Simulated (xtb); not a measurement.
# GFN2-xTB run of C4H12P+ (SMILES CC[PH+](C)C)

Aim: the vertical ionisation energy of C4H12P+ at GFN2-xTB, from 2 runs. 

The results are computed with xtb 6.7.1.

3 further runs of the same task are left out: 3 set aside as unsound or not needed.

### 1 The molecule

The species is C4H12P+ (17 atoms), meant as a singlet with charge +1. SMILES: `CC[PH+](C)C`. The shape is that of a GFN2-xTB optimisation. This is one conformer, not always the lowest.

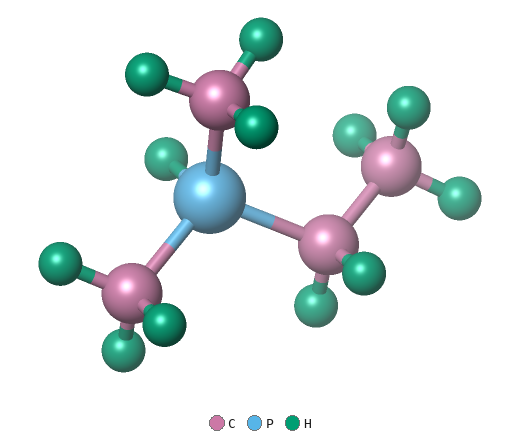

Viewed from a chosen angle; carbon pink, phosphorus blue, hydrogen teal.

### 2 Energy and gradient at GFN2-xTB

coord

```
$coord angs
     0.0859300     1.9001700    -1.1971100  C
     0.8405600     0.6545300    -0.7382200  C
    -0.2770800    -0.5831200    -0.0143800  P
     0.5999300    -2.1121600     0.3687300  C
    -1.1244800     0.0413700     1.4502100  C
    -0.3702900     2.4226500    -0.3597900  H
     0.7766400     2.5866300    -1.6799600  H
    -0.6907100     1.6450900    -1.9158800  H
     1.5939300     0.9077400     0.0147400  H
     1.3545700     0.1835900    -1.5817200  H
    -1.2428100    -0.8723500    -0.9568900  H
    -0.0980800    -2.8508100     0.7636400  H
     1.3685700    -1.9138300     1.1170800  H
     1.0718400    -2.5103900    -0.5294000  H
    -0.3869500     0.3199700     2.2045700  H
    -1.7754000    -0.7328200     1.8567500  H
    -1.7261600     0.9137500     1.1976300  H
$end
```

Started as:

```
$ xtb coord --grad --gfn 2 --chrg 1 --json | tee out.txt
```

The log of the run:

```text
* xtb version 6.7.1
[...]
          :  # basis functions                  38          :
[...]
          :  # electrons                        32          :
[...]
          :  Hamiltonian                  GFN2-xTB          :
[...]
          :  net charge                          1          :
          :  unpaired electrons                  0          :
[...]
   *** convergence criteria satisfied after 10 iterations ***
[...]
         ::                     SUMMARY                     ::
         :::::::::::::::::::::::::::::::::::::::::::::::::::::
         :: total energy             -16.788279902592 Eh    ::
         :: gradient norm              0.000699378798 Eh/a0 ::
         :: HOMO-LUMO gap              7.736392352567 eV    ::
         ::.................................................::
         :: SCC energy               -17.036333170554 Eh    ::
         :: -> isotropic ES            0.093303923823 Eh    ::
         :: -> anisotropic ES         -0.009965917918 Eh    ::
         :: -> anisotropic XC          0.011992238052 Eh    ::
         :: -> dispersion             -0.008905338125 Eh    ::
         :: repulsion energy           0.248053267962 Eh    ::
         :: add. restraining           0.000000000000 Eh    ::
         :: total charge               1.000000000000 e     ::
         :::::::::::::::::::::::::::::::::::::::::::::::::::::
[...]
        16        2.0000           -0.6012640             -16.3612 (HOMO)
        17                         -0.3169568              -8.6248 (LUMO)
[...]
     #   Z          covCN         q      C6AA      α(0)
     1   6          3.836    -0.123    22.830     6.798
     2   6          3.749    -0.074    21.971     6.685
     3  15          3.861     0.216   151.011    22.075
     4   6          3.700    -0.145    23.467     6.928
     5   6          3.700    -0.142    23.420     6.921
     6   1          0.925     0.070     2.082     2.257
     7   1          0.925     0.088     1.896     2.153
     8   1          0.925     0.070     2.082     2.257
     9   1          0.926     0.104     1.753     2.070
    10   1          0.927     0.106     1.732     2.058
    11   1          0.977     0.100     1.779     2.084
    12   1          0.927     0.123     1.591     1.973
    13   1          0.927     0.121     1.607     1.982
    14   1          0.926     0.122     1.599     1.977
[...]
     #   Z sym  total        # sym  WBO       # sym  WBO       # sym  WBO
 ---------------------------------------------------------------------------
     1   6      3.981 --     2      0.998     6      0.978     8      0.977
                             7      0.975
     2   6      3.983 --     3      1.025     1      0.998    10      0.932
                             9      0.930
     3  15      4.461 --     5      1.076     4      1.076     2      1.025
                            11      0.898
     4   6      3.982 --     3      1.076    14      0.938    12      0.936
                            13      0.934
     5   6      3.982 --     3      1.076    17      0.936    16      0.936
                            15      0.934
     6   1      0.995 --     1      0.978
     7   1      0.992 --     1      0.975
     8   1      0.995 --     1      0.977
[...]
molecular dipole:
                 x           y           z       tot (Debye)
 q only:       -0.135      -0.742       0.322
   full:       -0.157      -0.820       0.305       2.259
molecular quadrupole (traceless):
[...]
          | TOTAL ENERGY              -16.788279902592 Eh   |
          | GRADIENT NORM               0.000699378798 Eh/α |
          | HOMO-LUMO GAP               7.736392352567 eV   |
           -------------------------------------------------
[...]
```

Standard error:

```text
normal termination of xtb
```

Wall time 0.027 s (1 thread of Arm Neoverse V1, shared host).

### 3 Doublet [C4H12P]2+, same level

start.xyz

```xyz
17

C      0.085930     1.900170    -1.197110
C      0.840560     0.654530    -0.738220
P     -0.277080    -0.583120    -0.014380
C      0.599930    -2.112160     0.368730
C     -1.124480     0.041370     1.450210
H     -0.370290     2.422650    -0.359790
H      0.776640     2.586630    -1.679960
H     -0.690710     1.645090    -1.915880
H      1.593930     0.907740     0.014740
H      1.354570     0.183590    -1.581720
H     -1.242810    -0.872350    -0.956890
H     -0.098080    -2.850810     0.763640
H      1.368570    -1.913830     1.117080
H      1.071840    -2.510390    -0.529400
H     -0.386950     0.319970     2.204570
H     -1.775400    -0.732820     1.856750
H     -1.726160     0.913750     1.197630
```

Started as:

```
$ xtb start.xyz --json -c 2 -u 1 --grad > out.txt
```

The log of the run, shortened:

```text
* xtb version 6.7.1
[...]
          :  # basis functions                  38          :
[...]
          :  # electrons                        31          :
[...]
          :  Hamiltonian                  GFN2-xTB          :
[...]
          :  net charge                          2          :
          :  unpaired electrons                  1          :
[...]
   *** convergence criteria satisfied after 12 iterations ***
[...]
         ::                     SUMMARY                     ::
         :::::::::::::::::::::::::::::::::::::::::::::::::::::
         :: total energy             -16.084872415928 Eh    ::
         :: gradient norm              0.072886912503 Eh/a0 ::
         :: HOMO-LUMO gap              8.352172117132 eV    ::
         ::.................................................::
         :: SCC energy               -16.332925683890 Eh    ::
         :: -> isotropic ES            0.349331633975 Eh    ::
         :: -> anisotropic ES         -0.030082395736 Eh    ::
         :: -> anisotropic XC          0.014182300432 Eh    ::
         :: -> dispersion             -0.007755501549 Eh    ::
         :: repulsion energy           0.248053267962 Eh    ::
         :: add. restraining           0.000000000000 Eh    ::
         :: total charge               2.000000000000 e     ::
         :::::::::::::::::::::::::::::::::::::::::::::::::::::
[...]
        16        1.1212           -0.8006326             -21.7863 (HOMO)
        17                         -0.4936959             -13.4341 (LUMO)
[...]
molecular dipole:
                 x           y           z       tot (Debye)
 q only:        0.013      -0.005      -0.346
   full:       -0.005      -0.051      -0.405       1.036
molecular quadrupole (traceless):
[...]
          | TOTAL ENERGY              -16.084872415928 Eh   |
          | GRADIENT NORM               0.072886912503 Eh/α |
          | HOMO-LUMO GAP               8.352172117132 eV   |
           -------------------------------------------------
[...]
```

Standard error:

```text
normal termination of xtb
```

It took 0.028 s on 1 thread of Arm Neoverse V1, shared host.

### 4 Results

At GFN2-xTB:

```
                                            quantity          value
                       singlet C4H12P+: total energy   -16.78828 Eh
                        singlet C4H12P+: HOMO energy      -16.36 eV
                        singlet C4H12P+: LUMO energy       -8.62 eV
                      singlet C4H12P+: HOMO–LUMO gap        7.74 eV
                  singlet C4H12P+: dispersion energy  -23.38 kJ/mol
           singlet C4H12P+: largest force on an atom     0.026 eV/Å
     singlet C4H12P+: mean polarisability (D4 model)     74.2 bohr³
                    doublet [C4H12P]2+: total energy   -16.08487 Eh
     doublet [C4H12P]2+: HOMO energy (partly filled)      -21.79 eV
                     doublet [C4H12P]2+: LUMO energy      -13.43 eV
               doublet [C4H12P]2+: dispersion energy  -20.36 kJ/mol
        doublet [C4H12P]2+: largest force on an atom     2.065 eV/Å
  doublet [C4H12P]2+: mean polarisability (D4 model)     69.7 bohr³
vertical ionisation energy (to the doublet dication)      19.141 eV
```

What this shows: Removing an electron at fixed nuclei costs 19.14 eV (1847 kJ/mol). xTB total energies overstate such differences by several eV unless an empirical shift is taken off; none is applied here.
